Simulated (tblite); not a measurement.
## Saddle-point search, with input and output: C5H8O4

- system: C5H8O4, SMILES O=COC1OCCCO1
- method: GFN2-xTB saddle search (eigenvector following) and harmonic vibrations, gas phase (tblite 0.8.0)

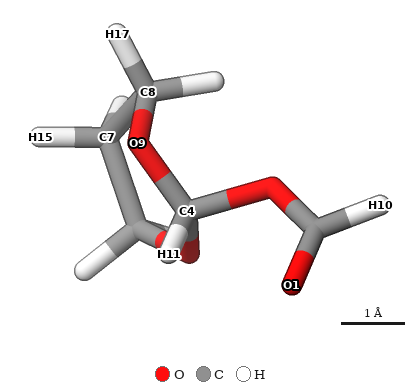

Figure 1. The input geometry (stick view, seen at a tilt; atoms are numbered from 1 in the order of the input).

Input file:
```
{"job": {"xc": "GFN2-xTB", "basis": "xTB", "kind": "saddle"}, "charge": 0, "multiplicity": 1}
O      3.394519    -1.149518    -0.545912
C      2.902233    -0.122502    -0.894685
O      1.705292     0.348792    -0.578911
C      0.829056    -0.486393     0.217767
O     -0.095068    -0.989601    -0.677336
C     -1.495815    -0.811169    -0.466785
C     -1.900590     0.365034     0.441103
C     -0.656181     1.165780     0.805638
O      0.341179     0.248950     1.252242
H      3.396440     0.613062    -1.553083
H      1.445787    -1.296860     0.640755
H     -1.887327    -1.749241    -0.053680
H     -1.896068    -0.686669    -1.476616
H     -2.630772     1.004563    -0.052417
H     -2.344033    -0.025971     1.357376
H     -0.274870     1.726862    -0.054252
H     -0.833783     1.844881     1.638797
```

The first line tells a small driver script what to run in tblite; the rest is the geometry in Å.

Run on 1 CPU thread, shared host.

Launch command:
```bash
OMP_NUM_THREADS=1 python <driver script> task.json out
```

The program's output:
```
step      E/eV     max force
  0    -845.01152   0.0360
  1    -845.01249   0.1966
  2    -845.01270   0.0882
  3    -845.01227   0.0183
  4    -845.01275   0.0210
  5    -845.01287   0.0285
  6    -845.01296   0.0244
  7    -845.01302   0.0406
  8    -845.01304   0.0081
  9    -845.01305   0.0177
 10    -845.01305   0.0037
lowest wavenumbers (cm-1): -187.3 26.1 52.6 193.7 219.7 268.5
```

Trajectory as extended XYZ (Å, eV, eV/Å), 6 of the 11 frames kept, from step=0 to step=10:
```
17
Properties=species:S:1:pos:R:3:forces:R:3 step=0 energy=-845.01152
O     3.3945   -1.1495   -0.5459    0.0020  -0.0280   0.0040
C     2.9022   -0.1225   -0.8947   -0.0030   0.0180  -0.0020
O     1.7053    0.3488   -0.5789    0.0060   0.0030  -0.0060
C     0.8291   -0.4864    0.2178    0.0020   0.0090  -0.0150
O    -0.0951   -0.9896   -0.6773   -0.0010  -0.0130   0.0000
C    -1.4958   -0.8112   -0.4668    0.0020  -0.0050   0.0060
C    -1.9006    0.3650    0.4411    0.0060  -0.0020   0.0030
C    -0.6562    1.1658    0.8056    0.0010   0.0010   0.0020
O     0.3412    0.2490    1.2522    0.0140   0.0120  -0.0080
H     3.3964    0.6131   -1.5531    0.0020   0.0130   0.0230
H     1.4458   -1.2969    0.6408   -0.0230  -0.0080  -0.0200
H    -1.8873   -1.7492   -0.0537    0.0100  -0.0090  -0.0050
H    -1.8961   -0.6867   -1.4766   -0.0130   0.0020   0.0140
H    -2.6308    1.0046   -0.0524    0.0120  -0.0130  -0.0200
H    -2.3440   -0.0260    1.3574    0.0070   0.0310   0.0170
H    -0.2749    1.7269   -0.0543   -0.0090  -0.0020  -0.0020
H    -0.8338    1.8449    1.6388   -0.0140  -0.0080   0.0080
17
Properties=species:S:1:pos:R:3:forces:R:3 step=2 energy=-845.01270
O     3.4051   -1.1296   -0.5266    0.0450  -0.0720   0.0240
C     2.9051   -0.1105   -0.8855   -0.0090   0.0490  -0.0260
O     1.6908    0.3355   -0.6048   -0.0310   0.0220  -0.0030
C     0.8250   -0.4987    0.2053    0.0000  -0.0020  -0.0040
O    -0.1081   -1.0230   -0.6661   -0.0040   0.0020   0.0080
C    -1.5069   -0.8144   -0.4631    0.0030  -0.0040  -0.0020
C    -1.8965    0.3657    0.4454    0.0000  -0.0010   0.0020
C    -0.6476    1.1639    0.7977    0.0000   0.0010   0.0010
O     0.3507    0.2462    1.2399    0.0020   0.0010  -0.0020
H     3.4054    0.6388   -1.5238   -0.0050   0.0010   0.0060
H     1.4493   -1.3043    0.6255   -0.0040  -0.0010  -0.0040
H    -1.9159   -1.7479   -0.0566    0.0040   0.0020  -0.0030
H    -1.9035   -0.6776   -1.4730   -0.0010   0.0000   0.0030
H    -2.6272    1.0042   -0.0484    0.0020  -0.0020  -0.0030
H    -2.3338   -0.0150    1.3690    0.0010   0.0050   0.0020
H    -0.2722    1.7225   -0.0663   -0.0010   0.0000   0.0000
H    -0.8195    1.8440    1.6313   -0.0030  -0.0010   0.0030
17
Properties=species:S:1:pos:R:3:forces:R:3 step=4 energy=-845.01275
O     3.4051   -1.1334   -0.5280   -0.0060   0.0070   0.0010
C     2.9060   -0.1127   -0.8866   -0.0080   0.0040   0.0030
O     1.6916    0.3365   -0.6053    0.0180  -0.0100  -0.0040
C     0.8254   -0.4968    0.2054   -0.0010   0.0000  -0.0060
O    -0.1073   -1.0218   -0.6660   -0.0020   0.0030   0.0070
C    -1.5062   -0.8142   -0.4634    0.0020  -0.0020  -0.0010
C    -1.8969    0.3650    0.4458    0.0010  -0.0010   0.0010
C    -0.6490    1.1648    0.7985    0.0000   0.0000   0.0000
O     0.3510    0.2487    1.2397    0.0010  -0.0010  -0.0040
H     3.4072    0.6358   -1.5247   -0.0040  -0.0010   0.0050
H     1.4494   -1.3022    0.6263   -0.0020  -0.0010  -0.0030
H    -1.9144   -1.7485   -0.0580    0.0020   0.0020  -0.0010
H    -1.9027   -0.6768   -1.4731   -0.0010   0.0000   0.0020
H    -2.6282    1.0027   -0.0482    0.0010   0.0000  -0.0010
H    -2.3339   -0.0160    1.3694    0.0010   0.0020   0.0000
H    -0.2749    1.7252   -0.0649   -0.0010  -0.0010   0.0000
H    -0.8224    1.8435    1.6330    0.0000  -0.0010   0.0000
17
Properties=species:S:1:pos:R:3:forces:R:3 step=6 energy=-845.01296
O     3.4226   -1.1096   -0.4944   -0.0130   0.0200  -0.0050
C     2.9102   -0.1044   -0.8780   -0.0010  -0.0110   0.0080
O     1.6841    0.3272   -0.6226    0.0140  -0.0100  -0.0020
C     0.8219   -0.5048    0.1939    0.0000   0.0010  -0.0010
O    -0.1171   -1.0287   -0.6706    0.0000   0.0000   0.0000
C    -1.5140   -0.8149   -0.4616    0.0000   0.0010   0.0010
C    -1.8960    0.3673    0.4475    0.0000   0.0000   0.0000
C    -0.6434    1.1614    0.7961    0.0000   0.0000   0.0000
O     0.3552    0.2410    1.2317    0.0000   0.0000  -0.0010
H     3.4069    0.6419   -1.5219    0.0000   0.0000   0.0000
H     1.4476   -1.3111    0.6105    0.0000   0.0000  -0.0010
H    -1.9236   -1.7468   -0.0525    0.0000   0.0000   0.0000
H    -1.9152   -0.6777   -1.4695   -0.0010   0.0000   0.0000
H    -2.6252    1.0083   -0.0454    0.0000   0.0000   0.0000
H    -2.3326   -0.0102    1.3726    0.0000   0.0000   0.0000
H    -0.2708    1.7215   -0.0683    0.0000   0.0000   0.0000
H    -0.8105    1.8397    1.6323    0.0000   0.0000   0.0000
17
Properties=species:S:1:pos:R:3:forces:R:3 step=8 energy=-845.01304
O     3.4372   -1.0867   -0.4633   -0.0040   0.0070  -0.0010
C     2.9136   -0.0966   -0.8700    0.0000  -0.0040   0.0010
O     1.6775    0.3184   -0.6377    0.0030  -0.0030   0.0000
C     0.8188   -0.5123    0.1839    0.0000   0.0000   0.0000
O    -0.1257   -1.0347   -0.6753    0.0000   0.0000   0.0000
C    -1.5210   -0.8153   -0.4602    0.0000   0.0000   0.0000
C    -1.8951    0.3694    0.4490    0.0000   0.0000   0.0000
C    -0.6380    1.1582    0.7938    0.0000   0.0000   0.0000
O     0.3587    0.2336    1.2246    0.0000   0.0000   0.0000
H     3.4062    0.6470   -1.5202    0.0000  -0.0010   0.0000
H     1.4457   -1.3195    0.5968    0.0000   0.0000   0.0000
H    -1.9319   -1.7452   -0.0477    0.0000   0.0000   0.0000
H    -1.9265   -0.6783   -1.4663    0.0000   0.0000   0.0000
H    -2.6224    1.0135   -0.0426    0.0000   0.0000   0.0000
H    -2.3311   -0.0054    1.3755    0.0000   0.0000   0.0000
H    -0.2666    1.7177   -0.0714    0.0000   0.0000   0.0000
H    -0.7994    1.8363    1.6312    0.0000   0.0000   0.0000
17
Properties=species:S:1:pos:R:3:forces:R:3 step=10 energy=-845.01305
O     3.4415   -1.0799   -0.4528    0.0020  -0.0030   0.0010
C     2.9150   -0.0949   -0.8675   -0.0010   0.0020  -0.0010
O     1.6761    0.3157   -0.6425    0.0000   0.0000   0.0000
C     0.8179   -0.5141    0.1806    0.0000   0.0000   0.0000
O    -0.1282   -1.0352   -0.6775    0.0000   0.0000   0.0000
C    -1.5230   -0.8152   -0.4600    0.0000   0.0000   0.0000
C    -1.8949    0.3697    0.4499    0.0000   0.0000   0.0000
C    -0.6368    1.1575    0.7930    0.0000   0.0000   0.0000
O     0.3599    0.2321    1.2222    0.0000   0.0000   0.0000
H     3.4066    0.6471   -1.5203    0.0000   0.0000   0.0000
H     1.4446   -1.3218    0.5927    0.0000   0.0000   0.0000
H    -1.9337   -1.7449   -0.0468    0.0000   0.0000   0.0000
H    -1.9301   -0.6779   -1.4654    0.0000   0.0000   0.0000
H    -2.6225    1.0144   -0.0405    0.0000   0.0000   0.0000
H    -2.3299   -0.0049    1.3769    0.0000   0.0000   0.0000
H    -0.2662    1.7168   -0.0727    0.0000   0.0000   0.0000
H    -0.7965    1.8355    1.6308    0.0000   0.0000   0.0000
```

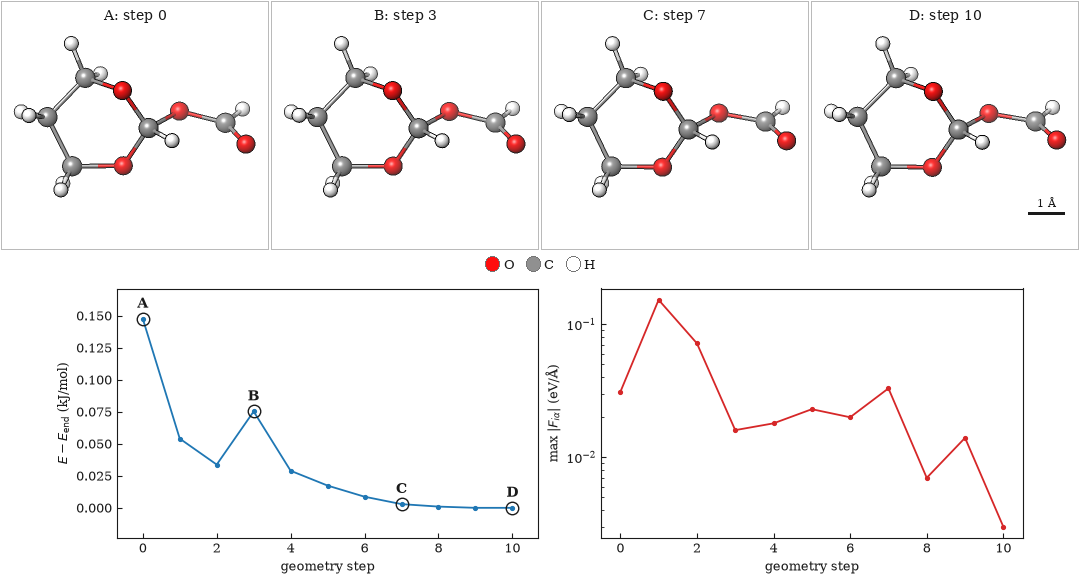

Figure 2. Frames of the saddle-point search (ball-and-stick view, seen on its broad side) above the curves, on which the letters mark them (steps are counted from 0).

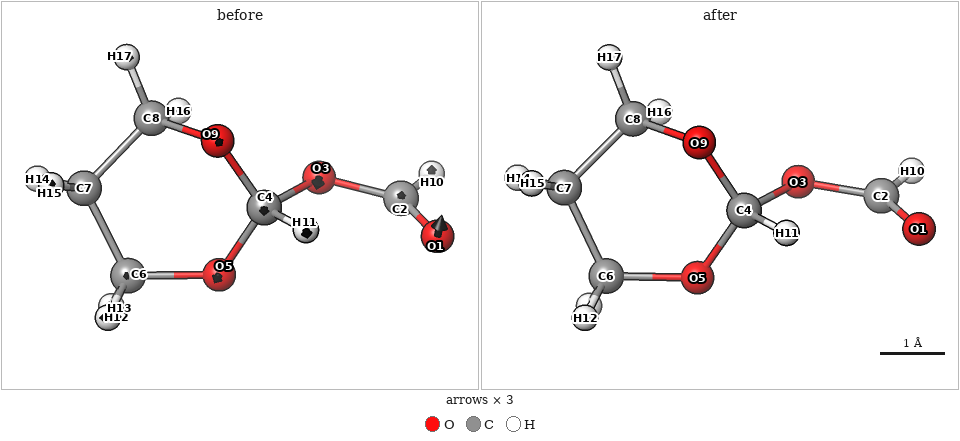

Figure 3. Before (left) and after (right) the saddle-point search, at one scale (ball-and-stick view, seen on its broad side). The black arrows give the displacements, magnified 3 times. After 10 geometry steps the energy has fallen by 0.15 kJ/mol. Largest force component: 0.031 eV/Å at the start, 0.003 eV/Å at the end. The atom that moves furthest after the best rigid fit is O1 (0.13 Å). By element the largest moves are O 0.13 Å, H 0.05 Å, C 0.05 Å. (Atoms are counted from 1 in the order of the input.)

Key numbers:

- outcome: converged
- total energy: −845.0130 eV
- point group: C1
- wall time: 12 s
- peak memory: 0.19 GiB

Hardware used: one thread of Intel Xeon at 2.5 GHz. The machine was shared with other jobs.
